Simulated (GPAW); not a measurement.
# Run report: BH$_{3}$O, calculation of the molecule and its ions (part 1 of 2)

BH$_{3}$O (BH2(OH)), computed with optPBE-vdW/dzp, scalar-relativistic datasets (GPAW 26.7.0).

The geometry comes from this level: GFN2-xTB.

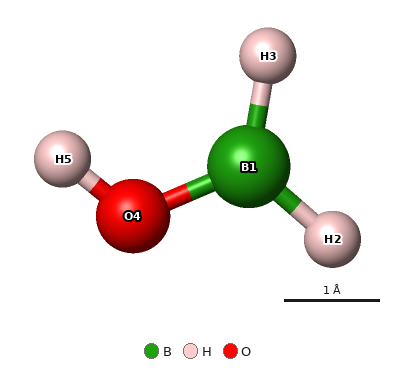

Fig. 1: The input geometry (ball-and-stick view, seen on its broad side; atoms are numbered from 1 in the order of the input). Bond lengths as drawn: B–H 1.17 to 1.18 Å, B–O 1.33 Å and H–O 0.96 Å.

Input file (molecule_ipea.py)
```python
from ase.io import read
from gpaw import GPAW

atoms = read('molecule.sdf')
atoms.center(vacuum=4.5)

energies = {}
for name, charge, unpaired in [('neutral', 0, 0), ('oxidised', 1, 1)]:
    atoms.set_initial_magnetic_moments([unpaired / len(atoms)] * len(atoms))
    calc = GPAW(mode='lcao',
                maxiter=150,
                xc={'name': 'optPBE-vdW', 'backend': 'libvdwxc'},
                h=0.18,
                charge=charge,
                occupations={'name': 'fermi-dirac', 'width': 0.0, 'fixmagmom': unpaired > 0},
                symmetry='off',
                basis='dzp',
                txt='-')
    atoms.calc = calc
    energies[name] = atoms.get_potential_energy()
    print(f'{name:10} {energies[name]:12.5f} eV')

ip = energies['oxidised'] - energies['neutral']
print(f'Vertical IP = {ip:.3f} eV')
```

File molecule.sdf
```

     RDKit          3D

  5  4  0  0  0  0  0  0  0  0999 V2000
    0.2710    0.3025   -0.1085 B   0  0  0  0  0  0  0  0  0  0  0  0
    1.4036    0.3900   -0.3956 H   0  0  0  0  0  0  0  0  0  0  0  0
   -0.4329    1.2514   -0.0807 H   0  0  0  0  0  0  0  0  0  0  0  0
   -0.1594   -0.9187    0.1745 O   0  0  0  0  0  0  0  0  0  0  0  0
   -1.0822   -1.0252    0.4103 H   0  0  0  0  0  0  0  0  0  0  0  0
  2  1  1  0
  3  1  1  0
  4  1  1  0
  5  4  1  0
M  END
$$$$
```

Run as:
```bash
python3 molecule_ipea.py
```

The program's output
```
__  _  _
 | _ |_)|_||  |
 |__||  | ||/\| - 26.7.0

units:  Angstrom and eV
cores:  1
OpenMP: False

Versions:
  Python: 3.12.14
  ASE:    3.29.0
  Numpy:  2.5.5
  Scipy:  1.18.1
  Libxc:  7.0.0

        _gpaw.cpython-312-aarch64-linux-gnu.so

Input parameters:
  mode=LCAO(),
  basis={'default': 'dzp'},
  charge=0.0,
  h=0.18,
  maxiter=150,
  occupations=Occupations(name='fermi-dirac', width=0.0, fixmagmom=False),
  symmetry=Symmetry(point_group=False, time_reversal=False),
  xc=XC(name='optPBE-vdW', backend='libvdwxc')
        .---------------------------.
       /|                           |
      / |                           |
     /  |                           |
    /   |                           |
   /    |                           |
  /     |                           |
 *      |                           |
 |      |                           |
 |      |         H                 |
 |      |      H O B  H             |
 |      |                           |
 |      .---------------------------.
 |     /                           /
 |    /                           /
 |   /                           /
 |  /                           /
 | /                           /
 |/                           /
 *---------------------------*

Atoms  # Å, Bohr magnetons
|   | symbol |        x |        y |        z |    initial magnetic moments |
|---|--------|----------|----------|----------|-----------------------------|
| 0 |      B | 5.853200 | 5.827700 | 4.787100 | ( 0.0000,  0.0000,  0.0000) |
| 1 |      H | 6.985800 | 5.915200 | 4.500000 | ( 0.0000,  0.0000,  0.0000) |
| 2 |      H | 5.149300 | 6.776600 | 4.814900 | ( 0.0000,  0.0000,  0.0000) |
| 3 |      O | 5.422800 | 4.606500 | 5.070100 | ( 0.0000,  0.0000,  0.0000) |
| 4 |      H | 4.500000 | 4.500000 | 5.305900 | ( 0.0000,  0.0000,  0.0000) |

Unit cell  # Å
| periodic |         x |         y |        z |   lengths |    angles |
|----------|-----------|-----------|----------|-----------|-----------|
|       no | 11.485800 |  0.000000 | 0.000000 | 11.485800 | 90.000000 |
|       no |  0.000000 | 11.276600 | 0.000000 | 11.276600 | 90.000000 |
|       no |  0.000000 |  0.000000 | 9.805900 |  9.805900 | 90.000000 |

Number of symmetries: 1
Symmetry operations  # r_c * U_cc + t_c -> r_c
|   | kind |            matrix            |
|---|------|------------------------------|
| 0 |  E   |  1, 0, 0,  0, 1, 0,  0, 0, 1 |

BZ-sampling:
  Number of BZ points: 1
  Number of IBZ points: 1

  Monkhorst-Pack size: [1, 1, 1]
  Monkhorst-Pack shift: [0, 0, 0]

K-points  # in reciprocal-cell coordinates
|   |                                coordinates |     weight |
|---|--------------------------------------------|------------|
| 0 | (  0.00000000,   0.00000000,   0.00000000) | 1.00000000 |

basis functions: 41
Spin-components: 1 (collinear spins)
Bands:           11
Projectors:      19
Spin-degeneracy: 2
Datatype:        <class 'float'>

  Storage: CPU
  Wave functions: 3_608 bytes (3_608 per core)

Parallelization:
  kpt:    1
  domain: 1
  band:   1

Density:
  Valence electrons: 12.0
  Components: 1
  Grid points: [64 64 56]
  Charge: 0.0  # |e|

Potential:
  Grid points: [64 64 56]

species:
  B:
    name:    Boron
    Z:       5.0
    valence: 3
    core:    2
    charge:  0.0  # [|e|]
    file:    B.PBE.gz
    compensation charges:
      type: gauss
      rc: 0.20  # [Å]
      lmax: 2
    cutoffs:
      filter: 1.14  # [Å]
      core: 1.38  # [Å]
    projectors
    | kind |    occ | energy [eV] | rcut [Å] |
    |------|--------|-------------|----------|
    |   2s |  2.000 |      -9.443 |    0.635 |
    |   2p |  1.000 |      -3.606 |    0.635 |
    |    s |        |      17.768 |    0.635 |
    |    p |        |      23.605 |    0.635 |
    |    d |        |       0.000 |    0.635 |

    LCAO basis set for B:
      Name: dzp
      File: B.dzp.basis.gz
      Number of radial functions: 5
      Number of spherical harmonics: 13
        l=0, rc=6.6719 Bohr: 2s-sz confined orbital
        l=1, rc=8.2188 Bohr: 2p-sz confined orbital
        l=0, rc=3.7500 Bohr: 2s-dz split-valence wave
        l=1, rc=4.6094 Bohr: 2p-dz split-valence wave
        l=2, rc=8.2188 Bohr: d-type Gaussian polarization
      Number of RI-basis functions 0

  H:
    name:    Hydrogen
    Z:       1.0
    valence: 1
    core:    0
    charge:  0.0  # [|e|]
    file:    H.PBE.gz
    compensation charges:
      type: gauss
      rc: 0.15  # [Å]
      lmax: 2
    cutoffs:
      filter: 0.85  # [Å]
      core: 0.53  # [Å]
    projectors
    | kind |    occ | energy [eV] | rcut [Å] |
    |------|--------|-------------|----------|
    |   1s |  1.000 |      -6.494 |    0.476 |
    |    s |        |      20.717 |    0.476 |
    |    p |        |       0.000 |    0.476 |

    LCAO basis set for H:
      Name: dzp
      File: H.dzp.basis.gz
      Number of radial functions: 3
      Number of spherical harmonics: 5
        l=0, rc=6.4219 Bohr: 1s-sz confined orbital
        l=0, rc=3.6094 Bohr: 1s-dz split-valence wave
        l=1, rc=6.4219 Bohr: p-type Gaussian polarization
      Number of RI-basis functions 0

  O:
    name:    Oxygen
    Z:       8.0
    valence: 6
    core:    2
    charge:  0.0  # [|e|]
    file:    O.PBE.gz
    compensation charges:
      type: gauss
      rc: 0.21  # [Å]
      lmax: 2
    cutoffs:
      filter: 1.17  # [Å]
      core: 0.83  # [Å]
    projectors
    | kind |    occ | energy [eV] | rcut [Å] |
    |------|--------|-------------|----------|
    |   2s |  2.000 |     -23.961 |    0.688 |
    |   2p |  4.000 |      -9.029 |    0.598 |
    |    s |        |       3.251 |    0.688 |
    |    p |        |      18.182 |    0.598 |
    |    d |        |       0.000 |    0.619 |

    LCAO basis set for O:
      Name: dzp
      File: O.dzp.basis.gz
      Number of radial functions: 5
      Number of spherical harmonics: 13
        l=0, rc=4.3438 Bohr: 2s-sz confined orbital
        l=1, rc=5.3906 Bohr: 2p-sz confined orbital
        l=0, rc=2.2969 Bohr: 2s-dz split-valence wave
        l=1, rc=2.8906 Bohr: 2p-dz split-valence wave
        l=2, rc=5.3906 Bohr: d-type Gaussian polarization
      Number of RI-basis functions 0

Reference energy: -2747.812355  # eV

eigensolver:
  <gpaw.new.lcao.eigensolver.LCAOEigensolver object at 0xe9f8e15759a0>
density mixing:
  MSR1-Mixer
  Pratt-step length: 0.05
  Maximum mixing coefficient: 0.75
  Old densities: 10
  SVD Regularization: 0.005
  Good broyden scale: 1.0
  Trust region scale: 1.0
  Backstep threshold: 4.0
  History deletion threshold: 6.0
  Fourier metric: weight=20.0, sigma=0.015

occupation numbers:
  # Zero width

FastPoissonSolver using
    Stencil: 6*3+1=19 point O(h^6) finite-difference Laplacian
    FFT axes: []
    FST axes: [np.int64(2), np.int64(0), np.int64(1)]

xc functional:
  name: vdW-optPBE with libvdwxc
  Mode: serial
  Semilocal: GGA_X_OPTPBE_VDW+LDA_C_PW with 2 nearest neighbor stencil
  Corresponding non-local functional: vdW-DF
  Local blocksize: 128 x 128 x 112
  PAW datasets: PBE
interpolation: tri-quintic # 5. degree polynomial

        .---------------------------.
       /|                           |
      / |                           |
     /  |                           |
    /   |                           |
   /    |                           |
  /     |                           |
 *      |                           |
 |      |                           |
 |      |         H                 |
 |      |      H O B  H             |
 |      |                           |
 |      .---------------------------.
 |     /                           /
 |    /                           /
 |   /                           /
 |  /                           /
 | /                           /
 |/                           /
 *---------------------------*

Atoms  # Å, Bohr magnetons
|   | symbol |        x |        y |        z |    initial magnetic moments |
|---|--------|----------|----------|----------|-----------------------------|
| 0 |      B | 5.853200 | 5.827700 | 4.787100 | ( 0.0000,  0.0000,  0.0000) |
| 1 |      H | 6.985800 | 5.915200 | 4.500000 | ( 0.0000,  0.0000,  0.0000) |
| 2 |      H | 5.149300 | 6.776600 | 4.814900 | ( 0.0000,  0.0000,  0.0000) |
| 3 |      O | 5.422800 | 4.606500 | 5.070100 | ( 0.0000,  0.0000,  0.0000) |
| 4 |      H | 4.500000 | 4.500000 | 5.305900 | ( 0.0000,  0.0000,  0.0000) |

Unit cell  # Å
| periodic |         x |         y |        z |   lengths |    angles |
|----------|-----------|-----------|----------|-----------|-----------|
|       no | 11.485800 |  0.000000 | 0.000000 | 11.485800 | 90.000000 |
|       no |  0.000000 | 11.276600 | 0.000000 | 11.276600 | 90.000000 |
|       no |  0.000000 |  0.000000 | 9.805900 |  9.805900 | 90.000000 |

Number of symmetries: 1
Symmetry operations  # r_c * U_cc + t_c -> r_c
|   | kind |            matrix            |
|---|------|------------------------------|
| 0 |  E   |  1, 0, 0,  0, 1, 0,  0, 0, 1 |

BZ-sampling:
  Number of BZ points: 1
  Number of IBZ points: 1

  Monkhorst-Pack size: [1, 1, 1]
  Monkhorst-Pack shift: [0, 0, 0]

K-points  # in reciprocal-cell coordinates
|   |                                coordinates |     weight |
|---|--------------------------------------------|------------|
| 0 | (  0.00000000,   0.00000000,   0.00000000) | 1.00000000 |

basis functions: 41
Spin-components: 1 (collinear spins)
Bands:           11
Projectors:      19
Spin-degeneracy: 2
Datatype:        <class 'float'>

  Storage: CPU
  Wave functions: 3_608 bytes (3_608 per core)

Parallelization:
  kpt:    1
  domain: 1
  band:   1

Density:
  Valence electrons: 12.0
  Components: 1
  Grid points: [64 64 56]
  Charge: 0.0  # |e|

Potential:
  Grid points: [64 64 56]

species:
  B:
    name:    Boron
    Z:       5.0
    valence: 3
    core:    2
    charge:  0.0  # [|e|]
    file:    B.PBE.gz
    compensation charges:
      type: gauss
      rc: 0.20  # [Å]
      lmax: 2
    cutoffs:
      filter: 1.14  # [Å]
      core: 1.38  # [Å]
    projectors
    | kind |    occ | energy [eV] | rcut [Å] |
    |------|--------|-------------|----------|
    |   2s |  2.000 |      -9.443 |    0.635 |
    |   2p |  1.000 |      -3.606 |    0.635 |
    |    s |        |      17.768 |    0.635 |
    |    p |        |      23.605 |    0.635 |
    |    d |        |       0.000 |    0.635 |

    LCAO basis set for B:
      Name: dzp
      File: B.dzp.basis.gz
      Number of radial functions: 5
      Number of spherical harmonics: 13
        l=0, rc=6.6719 Bohr: 2s-sz confined orbital
        l=1, rc=8.2188 Bohr: 2p-sz confined orbital
        l=0, rc=3.7500 Bohr: 2s-dz split-valence wave
        l=1, rc=4.6094 Bohr: 2p-dz split-valence wave
        l=2, rc=8.2188 Bohr: d-type Gaussian polarization
      Number of RI-basis functions 0

  H:
    name:    Hydrogen
    Z:       1.0
    valence: 1
    core:    0
    charge:  0.0  # [|e|]
    file:    H.PBE.gz
    compensation charges:
      type: gauss
      rc: 0.15  # [Å]
      lmax: 2
    cutoffs:
      filter: 0.85  # [Å]
      core: 0.53  # [Å]
    projectors
    | kind |    occ | energy [eV] | rcut [Å] |
    |------|--------|-------------|----------|
    |   1s |  1.000 |      -6.494 |    0.476 |
    |    s |        |      20.717 |    0.476 |
    |    p |        |       0.000 |    0.476 |

    LCAO basis set for H:
      Name: dzp
      File: H.dzp.basis.gz
      Number of radial functions: 3
      Number of spherical harmonics: 5
        l=0, rc=6.4219 Bohr: 1s-sz confined orbital
        l=0, rc=3.6094 Bohr: 1s-dz split-valence wave
        l=1, rc=6.4219 Bohr: p-type Gaussian polarization
      Number of RI-basis functions 0

  O:
    name:    Oxygen
    Z:       8.0
    valence: 6
    core:    2
    charge:  0.0  # [|e|]
    file:    O.PBE.gz
    compensation charges:
      type: gauss
      rc: 0.21  # [Å]
      lmax: 2
    cutoffs:
      filter: 1.17  # [Å]
      core: 0.83  # [Å]
    projectors
    | kind |    occ | energy [eV] | rcut [Å] |
    |------|--------|-------------|----------|
    |   2s |  2.000 |     -23.961 |    0.688 |
    |   2p |  4.000 |      -9.029 |    0.598 |
    |    s |        |       3.251 |    0.688 |
    |    p |        |      18.182 |    0.598 |
    |    d |        |       0.000 |    0.619 |

    LCAO basis set for O:
      Name: dzp
      File: O.dzp.basis.gz
      Number of radial functions: 5
      Number of spherical harmonics: 13
        l=0, rc=4.3438 Bohr: 2s-sz confined orbital
        l=1, rc=5.3906 Bohr: 2p-sz confined orbital
        l=0, rc=2.2969 Bohr: 2s-dz split-valence wave
        l=1, rc=2.8906 Bohr: 2p-dz split-valence wave
        l=2, rc=5.3906 Bohr: d-type Gaussian polarization
      Number of RI-basis functions 0

Reference energy: -2747.812355  # eV

eigensolver:
  <gpaw.new.lcao.eigensolver.LCAOEigensolver object at 0xe9f8df355790>
density mixing:
  MSR1-Mixer
  Pratt-step length: 0.05
  Maximum mixing coefficient: 0.75
  Old densities: 10
  SVD Regularization: 0.005
  Good broyden scale: 1.0
  Trust region scale: 1.0
  Backstep threshold: 4.0
  History deletion threshold: 6.0
  Fourier metric: weight=20.0, sigma=0.015

occupation numbers:
  # Zero width

FastPoissonSolver using
    Stencil: 6*3+1=19 point O(h^6) finite-difference Laplacian
    FFT axes: []
    FST axes: [np.int64(2), np.int64(0), np.int64(1)]

xc functional:
  name: vdW-optPBE with libvdwxc
  Mode: serial
  Semilocal: GGA_X_OPTPBE_VDW+LDA_C_PW with 2 nearest neighbor stencil
  Corresponding non-local functional: vdW-DF
  Local blocksize: 128 x 128 x 112
  PAW datasets: PBE
interpolation: tri-quintic # 5. degree polynomial

Initialization done in: 13.926 s

convergence criteria:
- Maximum [total energy] change in last 3 cyles: 0.0005 eV / valence electron
- Maximum integral of absolute [dens]ity change: 0.0001 electrons / valence electron
- Maximum integral of absolute [eigenst]ate change: 4e-08 eV^2 / valence electron
maximum number of iterations: 150

SCF iterations
|iter     |     time |      energy | eigst |  dens |
|---------|----------|-------------|-------|-------|
|iter:   1| 00:00:14 |  -32.078366 |      c|       |
|iter:   2| 00:00:17 |  -31.801766 |      c| -0.68 |
|iter:   3| 00:00:19 |  -30.498622 |      c| -0.72 |
|iter:   4| 00:00:22 |  -30.466558 |      c| -1.32 |
|iter:   5| 00:00:24 |  -30.464833 |      c| -1.88 |
|iter:   6| 00:00:27 |  -30.464621c|      c| -2.36 |
|iter:   7| 00:00:29 |  -30.464649c|      c| -2.81 |
|iter:   8| 00:00:32 |  -30.464649c|      c| -3.75 |
|iter:   9| 00:00:34 |  -30.464649c|      c| -4.29c|

Converged in 9 steps
SCF loop duration: 20.284 s (2.254 s/step)
Energy contributions relative to reference atoms: (reference = -2747.812355)
```

Run time: the GPAW run behind this (5 atoms in its input) took 98 s (wall time) on one thread of Arm Neoverse V1. The host was shared, so the time is rough.
